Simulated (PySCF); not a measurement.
Run report: C₄H₂F₅O (charge +1), NMR shielding calculation

C₄H₂F₅O, charge +1, SMILES [O+]#CCC(F)(F)C(F)(F)F, computed with GIAO wB97X-D/LANL2DZ NMR shielding, non-relativistic, gas phase (PySCF 2.14.0).

The run did not end well. The geometry comes from this level: GFN2-xTB.

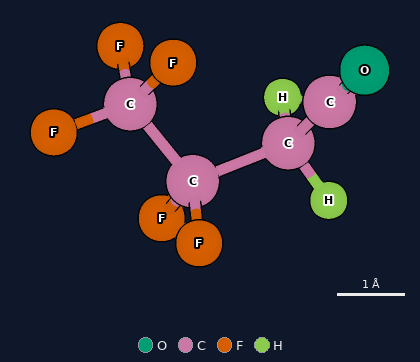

*The input geometry (ball-and-stick view, seen at a tilt).*

Input file
```
{"job": {"kind": "nmr", "xc": "wB97X-D", "basis": "LANL2DZ", "pop": true, "scf": {"diis": false, "max_cycle": 52}}, "charge": 1, "multiplicity": 1}
O     -2.079883     1.601841     0.922623
C     -1.580524     0.647741     0.647918
C     -0.994304    -0.564612     0.297798
C      0.246193    -0.439912    -0.683469
F     -0.157462     0.100261    -1.832191
F      0.697621    -1.662542    -0.927574
C      1.361723     0.454958    -0.023999
F      1.806561    -0.143597     1.072512
F      2.343623     0.722987    -0.836312
F      0.762141     1.596530     0.363018
H     -1.739974    -1.197331    -0.225345
H     -0.664517    -1.117010     1.198994
```

The first line tells a small driver script what to run in PySCF; the rest is the geometry in Å.

Launch command:
```bash
OMP_NUM_THREADS=1 python <driver script> task.json out
```

What the program printed
```
final grid: 124808 points
cycle   1  E = -726.9303230752  dE =  2.980e+00  |g| = 1.429e+00  |ddm| = 3.863e+00
cycle   2  E = -726.4595499132  dE =  4.708e-01  |g| = 2.310e+00  |ddm| = 3.083e+00
cycle   3  E = -725.9452649985  dE =  5.143e-01  |g| = 2.686e+00  |ddm| = 3.513e+00
cycle   4  E = -723.0424137826  dE =  2.903e+00  |g| = 4.399e+00  |ddm| = 6.410e+00
cycle   5  E = -718.4187042279  dE =  4.624e+00  |g| = 5.108e+00  |ddm| = 1.039e+01
cycle   6  E = -701.0362857628  dE =  1.738e+01  |g| = 8.364e+00  |ddm| = 1.426e+01
cycle   7  E = -686.2176858698  dE =  1.482e+01  |g| = 6.916e+00  |ddm| = 1.933e+01
cycle   8  E = -621.7739431089  dE =  6.444e+01  |g| = 1.048e+01  |ddm| = 5.438e+01
cycle   9  E = -566.3438869079  dE =  5.543e+01  |g| = 8.421e+00  |ddm| = 7.697e+01
cycle  10  E = -531.3719866716  dE =  3.497e+01  |g| = 8.564e+00  |ddm| = 8.191e+01
cycle  11  E = -563.5316477838  dE = -3.216e+01  |g| = 8.304e+00  |ddm| = 7.284e+01
cycle  12  E = -528.6471919017  dE =  3.488e+01  |g| = 8.699e+00  |ddm| = 7.901e+01
cycle  13  E = -563.6476120710  dE = -3.500e+01  |g| = 8.327e+00  |ddm| = 7.839e+01
cycle  14  E = -528.2523338407  dE =  3.540e+01  |g| = 8.691e+00  |ddm| = 7.981e+01
cycle  15  E = -563.6606104222  dE = -3.541e+01  |g| = 8.330e+00  |ddm| = 7.979e+01
cycle  16  E = -528.2165266057  dE =  3.544e+01  |g| = 8.691e+00  |ddm| = 7.992e+01
cycle  17  E = -563.6620665364  dE = -3.545e+01  |g| = 8.330e+00  |ddm| = 7.992e+01
cycle  18  E = -528.2135210663  dE =  3.545e+01  |g| = 8.691e+00  |ddm| = 7.993e+01
cycle  19  E = -563.6622260595  dE = -3.545e+01  |g| = 8.330e+00  |ddm| = 7.993e+01
cycle  20  E = -528.2132688937  dE =  3.545e+01  |g| = 8.691e+00  |ddm| = 7.993e+01
cycle  21  E = -563.6622429826  dE = -3.545e+01  |g| = 8.330e+00  |ddm| = 7.993e+01
cycle  22  E = -528.2132475079  dE =  3.545e+01  |g| = 8.691e+00  |ddm| = 7.993e+01
cycle  23  E = -563.6622447372  dE = -3.545e+01  |g| = 8.330e+00  |ddm| = 7.993e+01
cycle  24  E = -528.2132456731  dE =  3.545e+01  |g| = 8.691e+00  |ddm| = 7.993e+01
cycle  25  E = -563.6622449161  dE = -3.545e+01  |g| = 8.330e+00  |ddm| = 7.993e+01
cycle  26  E = -528.2132455139  dE =  3.545e+01  |g| = 8.691e+00  |ddm| = 7.993e+01
cycle  27  E = -563.6622449341  dE = -3.545e+01  |g| = 8.330e+00  |ddm| = 7.993e+01
cycle  28  E = -528.2132454999  dE =  3.545e+01  |g| = 8.691e+00  |ddm| = 7.993e+01
cycle  29  E = -563.6622449359  dE = -3.545e+01  |g| = 8.330e+00  |ddm| = 7.993e+01
cycle  30  E = -528.2132454987  dE =  3.545e+01  |g| = 8.691e+00  |ddm| = 7.993e+01
cycle  31  E = -563.6622449361  dE = -3.545e+01  |g| = 8.330e+00  |ddm| = 7.993e+01
cycle  32  E = -528.2132454986  dE =  3.545e+01  |g| = 8.691e+00  |ddm| = 7.993e+01
cycle  33  E = -563.6622449361  dE = -3.545e+01  |g| = 8.330e+00  |ddm| = 7.993e+01
cycle  34  E = -528.2132454986  dE =  3.545e+01  |g| = 8.691e+00  |ddm| = 7.993e+01
cycle  35  E = -563.6622449361  dE = -3.545e+01  |g| = 8.330e+00  |ddm| = 7.993e+01
cycle  36  E = -528.2132454986  dE =  3.545e+01  |g| = 8.691e+00  |ddm| = 7.993e+01
cycle  37  E = -563.6622449361  dE = -3.545e+01  |g| = 8.330e+00  |ddm| = 7.993e+01
cycle  38  E = -528.2132454986  dE =  3.545e+01  |g| = 8.691e+00  |ddm| = 7.993e+01
cycle  39  E = -563.6622449361  dE = -3.545e+01  |g| = 8.330e+00  |ddm| = 7.993e+01
cycle  40  E = -528.2132454986  dE =  3.545e+01  |g| = 8.691e+00  |ddm| = 7.993e+01
cycle  41  E = -563.6622449361  dE = -3.545e+01  |g| = 8.330e+00  |ddm| = 7.993e+01
cycle  42  E = -528.2132454986  dE =  3.545e+01  |g| = 8.691e+00  |ddm| = 7.993e+01
cycle  43  E = -563.6622449361  dE = -3.545e+01  |g| = 8.330e+00  |ddm| = 7.993e+01
cycle  44  E = -528.2132454986  dE =  3.545e+01  |g| = 8.691e+00  |ddm| = 7.993e+01
cycle  45  E = -563.6622449361  dE = -3.545e+01  |g| = 8.330e+00  |ddm| = 7.993e+01
cycle  46  E = -528.2132454986  dE =  3.545e+01  |g| = 8.691e+00  |ddm| = 7.993e+01
cycle  47  E = -563.6622449361  dE = -3.545e+01  |g| = 8.330e+00  |ddm| = 7.993e+01
cycle  48  E = -528.2132454986  dE =  3.545e+01  |g| = 8.691e+00  |ddm| = 7.993e+01
cycle  49  E = -563.6622449361  dE = -3.545e+01  |g| = 8.330e+00  |ddm| = 7.993e+01
cycle  50  E = -528.2132454986  dE =  3.545e+01  |g| = 8.691e+00  |ddm| = 7.993e+01
cycle  51  E = -563.6622449361  dE = -3.545e+01  |g| = 8.330e+00  |ddm| = 7.993e+01
cycle  52  E = -528.2132454986  dE =  3.545e+01  |g| = 8.691e+00  |ddm| = 7.993e+01
SCF not converged, last energy = -528.2132454986
```

What the run reported

```csv
quantity,value
outcome,not converged
total energy,−528.213245 hartree
HOMO,−60.74 eV
LUMO,−58.69 eV
hardware,"1 CPU thread, shared host"
wall time,24 s
peak memory,0.6 GiB
```

What went wrong

Some settings of this run were drawn to be unusual or wrong. The run did not converge. At least one of its steps failed, so the values that rest on that step are not results.

Hardware used: one thread of Arm Neoverse V1. The machine was shared with other jobs.
